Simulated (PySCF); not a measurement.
## Electronic structure of C₃H₁₀OSi (SMILES [H][Si]([H])(C)OCC) in real space

Input

```
{"job": {"kind": "nmr", "xc": "PBE0", "basis": "pcSseg-1"}, "charge": 0, "multiplicity": 1}
Si     0.575707     1.269760     0.382952
H      0.570631     1.350175     1.880803
H      2.004144     1.325822    -0.071178
C     -0.417438     2.655561    -0.367031
H     -0.014436     3.632289    -0.056623
H     -1.468310     2.598181    -0.045193
H     -0.390310     2.603459    -1.465888
O     -0.119319    -0.165138    -0.106805
C      0.350721    -1.434248     0.273971
C     -0.548753    -2.499984    -0.306898
H      1.390169    -1.582599    -0.080276
H      0.377301    -1.522256     1.378430
H     -0.198814    -3.504457    -0.024657
H     -1.579084    -2.372337     0.057152
H     -0.564999    -2.430338    -1.404779
```

Command:

```sh
OMP_NUM_THREADS=1 python probes_run.py task.json out
```

Geometry: PBE0-D3(BJ)/def2-SVP.

The calculation used PySCF, PBE0/pcSseg-1, SCF density, gas phase, non-relativistic.

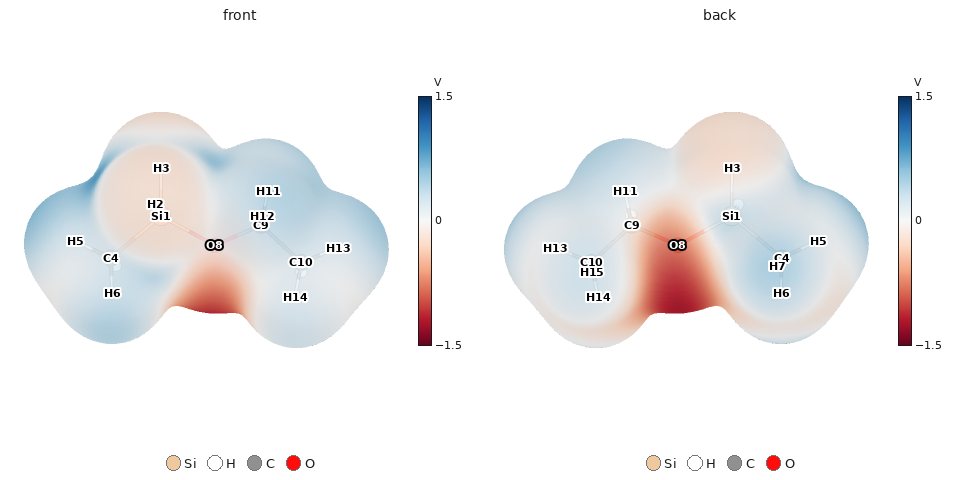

Figure 1. The electrostatic potential painted on the density surface at 0.001 e/bohr³, seen from the front and from behind; the colour scale runs from red (negative) to blue (positive).

Q: Where is the surface potential most negative and most positive?

A: The most negative region (about −1.2 V, or −28 kcal/mol for a unit charge) lies over O8, the most positive (about +0.8 V, or +18 kcal/mol for a unit charge) over Si1. O8 is a likely acceptor of a hydrogen bond.

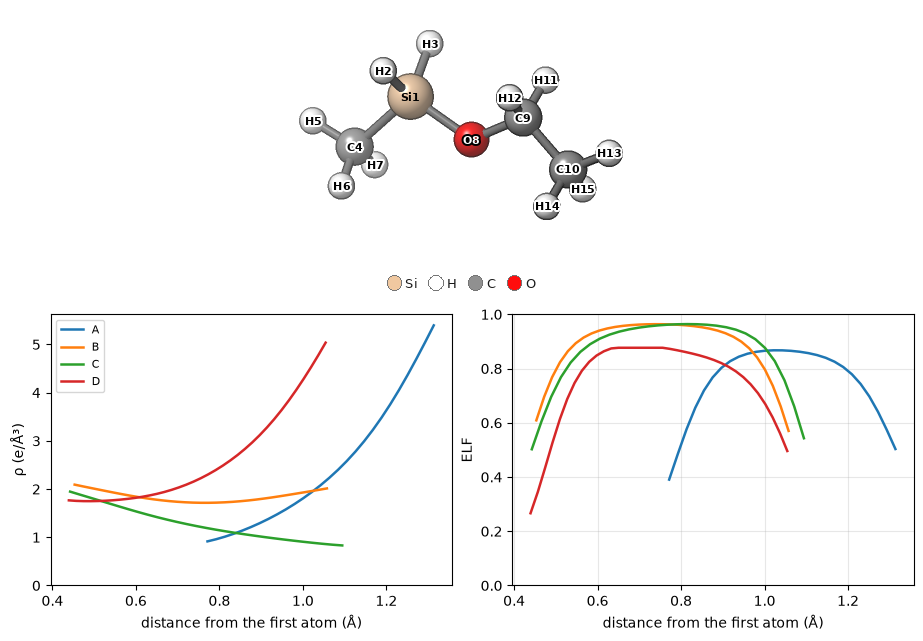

Figure 2. Total electron density and electron localisation function along straight lines between neighbouring atoms. The curves leave out the atomic cores. The structure is drawn too.

Q: Which curve belongs to which contact (C–C, C–O, C–Si and Si–O)? The first atom named is at distance zero.

A: Curve A: Si–O (1.67 Å): the density is about 1.1 e/Å³ at the midpoint; the ELF peaks at about 0.85 between the atoms: a shared but strongly polarised pair. Curve B: C–C (1.51 Å): ρ is about 1.7 e/Å³ halfway; the ELF peaks at about 0.95 between the atoms: a covalent bond. Curve C: C–Si (1.86 Å): ρ at the midpoint is about 0.98 e/Å³; the ELF peaks at about 0.95 between the atoms, as expected for a shared electron pair. Curve D: C–O (1.41 Å): the density is about 2 e/Å³ at the midpoint, with its minimum of 1.7 e/Å³ about 0.5 Å from C; the ELF peaks at about 0.90 between the atoms, as expected for a shared but strongly polarised pair.

The PBE0/pcSseg-1 NMR shielding run behind this (15 atoms in its input) needed 15 s of wall time on one thread of AMD EPYC 7R43, with a peak memory of 0.7 GiB. The host was shared, so the time is rough.
